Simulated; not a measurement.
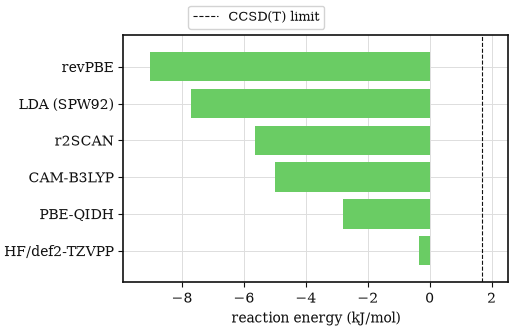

Electronic reaction energy of B₂SiH₆O (BO[SiH2]B) + H₂O (O) → BSiH₅O (B[SiH2]O) + BH₃O (BO) (SMILES in brackets) at several levels (functionals in def2-TZVPP unless a basis is named), isolated molecules at PBE0-D4 triple-zeta geometries, minima by their frequencies, no zero-point or thermal terms. The line is frozen-core CCSD(T) at the basis limit (MP2 extrapolated from triple and quadruple zeta, plus CCSD(T) less MP2 in a smaller set). PBE-QIDH holds a correlation term that converges slowly with the basis, so part of the distance to the limit is basis error. No dispersion term is added to PBE-QIDH.

> What range do the values span, the line included?

From −9.0 kJ/mol (revPBE) to 1.7 kJ/mol (CCSD(T) limit).

> What do zero-point energy and temperature add?

Zero-point change 4.5 kJ/mol; at 298.15 K and 1 bar the CCSD(T) limit plus thermal terms gives an enthalpy of reaction of 3.4 and a free energy of 1.1 kJ/mol (harmonic PBE0-D4 modes, ideal gas).

Known limits of this run: one conformer of each flexible molecule.
